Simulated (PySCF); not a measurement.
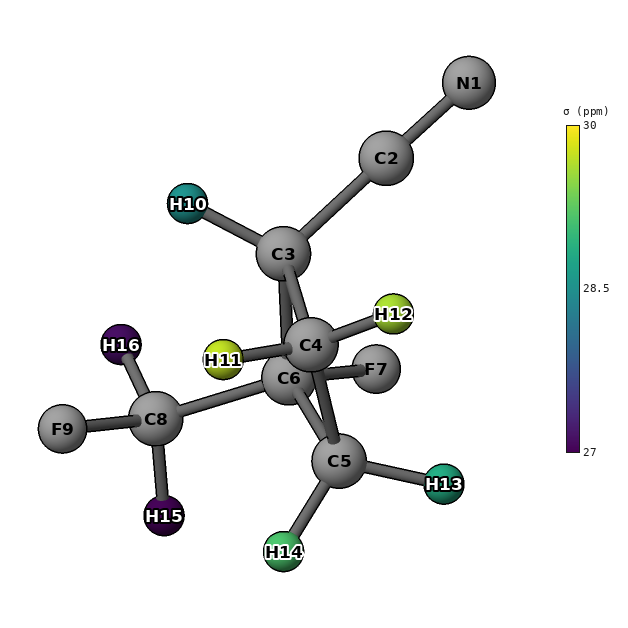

Atoms are coloured by their isotropic NMR shieldings (H only, the others grey). Computed geometry: GFN2-xTB optimisation. No frequency run is at hand to confirm it as a minimum. Level of theory: GIAO PBE0/pcSseg-1 NMR shielding, non-relativistic, gas phase (PySCF 2.14.0).

Which H atom is the most shielded (lowest chemical shift)?

H11 (29.71 ppm).

Which H atom is the least shielded (highest chemical shift)?

H15 (27.02 ppm).

How wide is the range of H shifts?

2.69 ppm.

Give the isotropic NMR shieldings of the H atoms atom by atom.

| atom | σ (ppm) |
| --- | --- |
| H10 | 28.52 |
| H11 | 29.71 |
| H12 | 29.60 |
| H13 | 28.84 |
| H14 | 29.15 |
| H15 | 27.02 |
| H16 | 27.13 |

Timing: the PBE0/pcSseg-1 NMR shielding run behind this (16 atoms in its input) took 32 s (wall time) on one thread (processor not recorded).
